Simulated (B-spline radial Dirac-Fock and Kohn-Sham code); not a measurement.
Thorium in charge state +2 (Th²⁺). The calculation used a Dirac–Hartree–Slater potential; 1 + βP₂(cos θ) + (δ + γ cos²θ) sin θ cos φ with E1 and E1–E2 terms (a B-spline radial atomic code). Open shells are averaged over j.

A figure with this caption is to be made: «Angular distribution of photoelectrons from O1 (5s) in the plane of the polarisation E (up) and the photon direction k (right), relative to an isotropic one.» What will it show?

At 1.09 keV, β = 1.627, γ = 0.621 and δ = 0.002. At 1.09 keV the emission 45° forward of E is 1.4 times that 45° backward, and the lobe peaks 7.0° from E towards k.

The result:

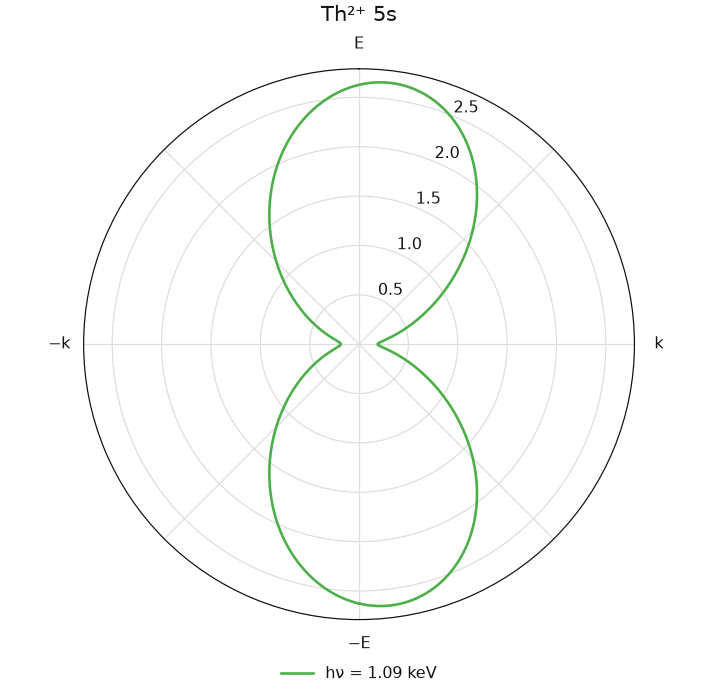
